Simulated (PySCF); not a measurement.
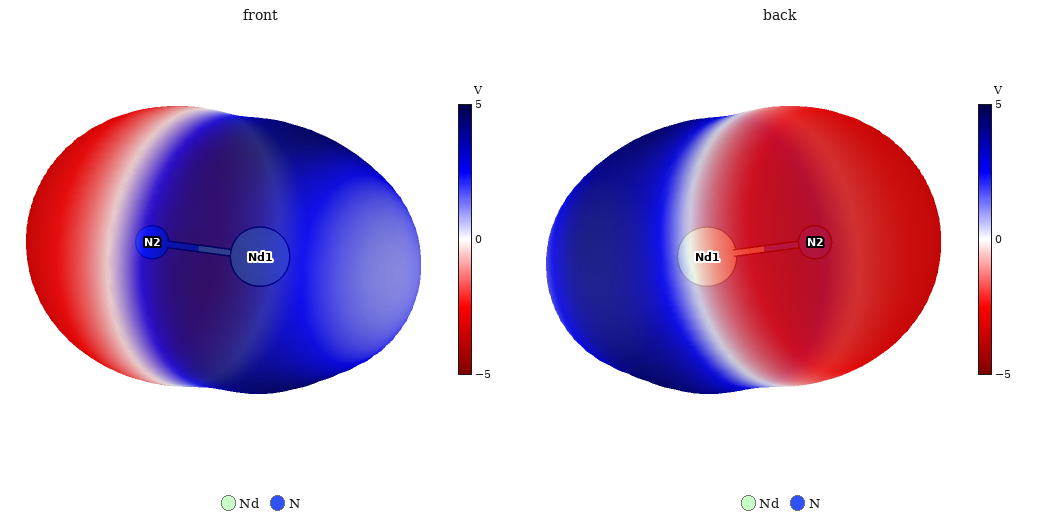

The picture shows: NdN (quartet). The electrostatic potential painted on the density surface at 0.004 e/bohr³, seen from the front and from behind; the colour scale runs from red (negative) to blue (positive).

Level of theory: PBE0/x2c-SVPall, spin-free X2C-1e, Gaussian nucleus, at a bond length of 1.730 Å in PySCF 2.14.0.

```xyz
2

Nd    0.0000    0.0000   -0.1554
N     0.0000    0.0000    1.5746
```

Q: Which sites attract a positive test charge, and which a negative one?

A: A positive charge is drawn to the negative regions and a negative charge to the positive ones. The most negative region (about −3.4 V) lies over N2, the most positive (about +4.6 V) over Nd1. N2 is a likely acceptor of a hydrogen bond.
